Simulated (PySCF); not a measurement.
**C5H8O2Si: density, localisation and related maps**

Input

```
{"job": {"kind": "nmr", "xc": "PBE0", "basis": "pcSseg-1", "pop": false}, "charge": 0, "multiplicity": 1}
C      2.743400     0.804600     0.393000
C      1.694800    -0.180600     0.446000
C      0.739100    -0.908000     0.561200
C     -0.493700    -1.704200     0.617100
C     -1.411100    -0.968200    -0.263300
O     -1.467500    -1.052100    -1.469200
O     -2.171500    -0.147800     0.367300
Si    -3.168200     0.892900    -0.543000
H      3.373200     0.608500     1.211600
H      2.293800     1.792300     0.522200
H      3.334500     0.768400    -0.570600
H     -0.874200    -1.792000     1.654800
H     -0.287400    -2.684600     0.307500
H     -4.369000     0.166700    -0.978800
H     -3.225200     1.886300     0.471900
H     -2.578700     1.618000    -1.652700
```

Launched as:

```sh
OMP_NUM_THREADS=1 python probes_run.py task.json out
```

Geometry: GFN2-xTB, MD frame at 250 fs, 200 K.

The calculation used PySCF 2.14.0, PBE0/pcSseg-1, SCF density, gas phase, non-relativistic.

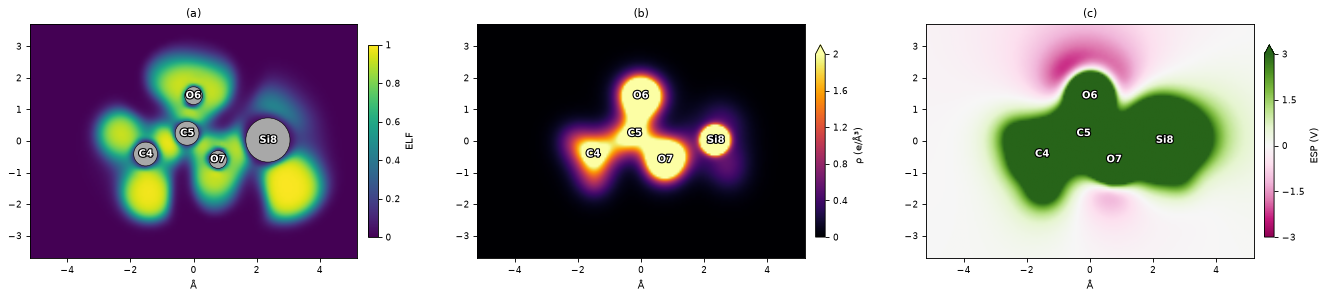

Figure 1. (a) ELF; (b) total electron density; (c) molecular electrostatic potential on the plane of atoms C4, C5 and O7. Grey discs cover the atomic cores in the ELF map.

**What do the fields say about this system?**

- The plane passes through C, O and Si nuclei.
- C–O (1.21 Å): ρ at the midpoint is about 3.3 e/Å³; the ELF peaks at about 0.85 between the atoms: a multiple bond.
- Si–O (1.70 Å): ρ is about 0.99 e/Å³ halfway; the ELF peaks at about 0.90 between the atoms (a polar covalent bond).
- C–O (1.28 Å): the density is about 2.8 e/Å³ at the midpoint; the ELF peaks at about 0.90 between the atoms, as expected for a short, strongly polar bond.
- The ELF also peaks beside O7 and O6, away from the bonds: lone-pair regions.
- In this plane, outside the dense part of the molecule, the potential is most negative (−2.3 V) near O6.

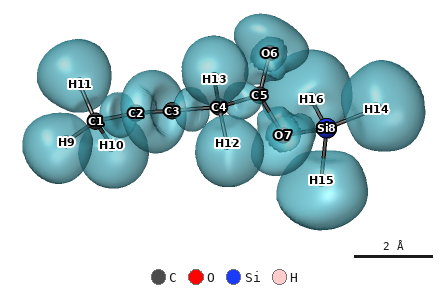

Figure 2. Isosurface of the electron localisation function at 0.75 (cyan), seen from one side. Core shells and regions of very low density are left out.

**What do the ELF domains correspond to?**

At this value the surface marks out four regions between bonded C–C atoms (shared pairs), eight regions around hydrogen nuclei and two regions on O in which the atom's valence shell and bonds are merged.


C–C (1.21 Å): the ELF peaks at about 0.80 between the atoms: a short, multiple covalent bond.

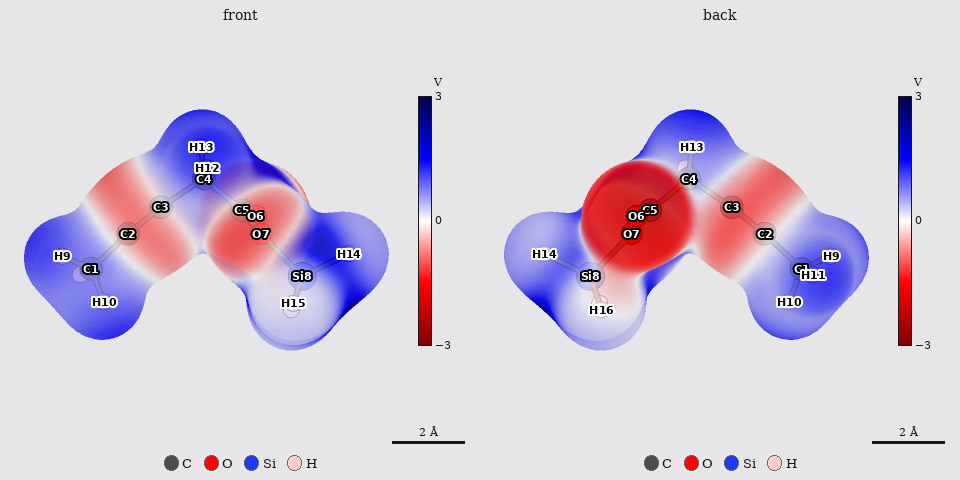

Figure 3. The electrostatic potential painted on the density surface at 0.004 e/bohr³, seen from the front and from behind; red is negative and blue positive.

**Describe the electrostatic potential map.**

The most negative region (about −2.0 V) lies over O6, the most positive (about +2.5 V) over Si8. O6 is a likely acceptor of a hydrogen bond.

**What dipole moment does the calculation give?**

Its dipole moment is 1.88 D.

Cost: the PBE0/pcSseg-1 NMR shielding run behind this (16 atoms in its input) took 29 s (wall time) on one thread of Arm Neoverse V2, with a peak memory of 0.82 GiB. The host was shared with other jobs.
